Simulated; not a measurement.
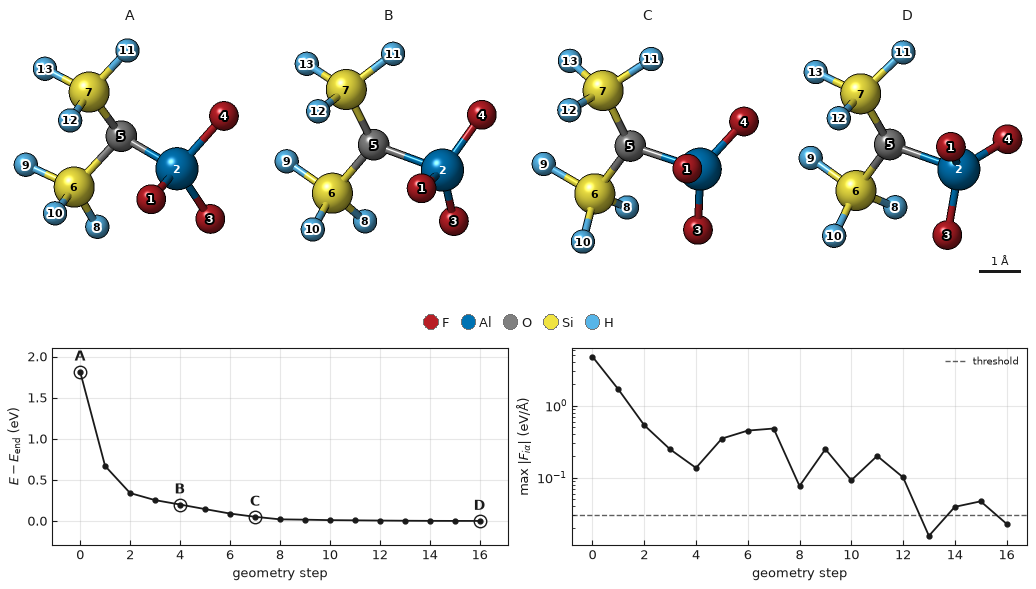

Frames of a relaxation of AlSi2H6OF3 (coarse preliminary run), marked on the history of the run. The picture is a ball-and-stick view, seen at a tilt.

The start comes from a force field.

Level of theory: RKS PBE-D4/def2-SVP. Set-up: force threshold 0.03 eV/Å; at most 200 steps.

> Describe the path.

Over 16 geometry steps the energy falls by 1.816 eV. Largest force component: 4.8 eV/Å at the start, 0.023 eV/Å at the end. The forces were under the threshold at step 13 (counted from 0), but the run went on from there. F1 moves most after the best rigid fit: 1.43 Å. By element the largest moves are F 1.43 Å, H 0.90 Å, O 0.54 Å, Si 0.38 Å, Al 0.18 Å. Among the contacts that change: Si6–Si7 2.775 → 3.149 Å, Al2–F3 1.827 → 1.693 Å, F1–Al2 1.820 → 1.692 Å, Al2–F4 1.802 → 1.674 Å. Among the angles between lasting bonds that change: Si6–O5–Si7 105.4° → 127.3°, F3–Al2–O5 110.2° → 95.4°, F1–Al2–O5 109.9° → 95.6°. From step 0 to 4: H10 moves most (0.47 Å), energy −1.617 eV. From step 4 to 7: F atoms move most (0.56 Å), energy −0.149 eV. From step 7 to 16: F4 moves most (0.58 Å), energy −0.050 eV.

Cost: the run behind this (13 atoms in its input) took 34 s of wall time on 4 threads of Arm Neoverse V2. The command was `dft run in.yaml --threads 4 --pin off --events-out ev --progress --plain --max-ram 11315MiB`. The host was shared with other jobs. The program was a development build.
